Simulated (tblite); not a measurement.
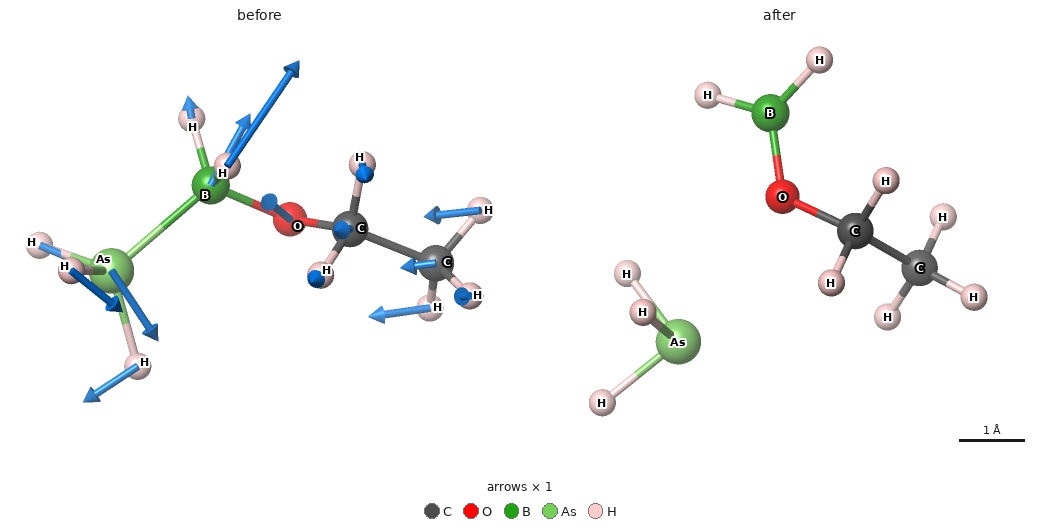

The structure of C2H10AsBO before (left) and after (right) a relaxation, at one scale. The blue arrows give the displacements, at their true length.

Style: ball-and-stick. Shown face on.

All numbers below come from GFN2-xTB geometry optimisation, gas phase in tblite. 

Describe what moved and what it gained.

Answer. The energy falls by 2.298 eV in 164 geometry steps. The atom that moves furthest after the best rigid fit is an H atom (2.11 Å). By element the largest moves are H 2.11 Å, As 1.36 Å, B 1.27 Å, O 1.03 Å, C 0.57 Å. Some distances before and after: As–B 2.023 → 3.811 Å, As–O 2.950 → 2.802 Å, B–O 1.463 → 1.322 Å, As–H 1.585 → 1.492 Å. Bonds break: As–B (2.02 → 3.81 Å). Bond angles that change, for instance: H–As–H 109.2° → 90.1°, H–As–H 108.1° → 89.0°, C–O–B 106.8° → 124.1°. Among other motions, groups turn about C–O by about 80°, C–C by about 25°.
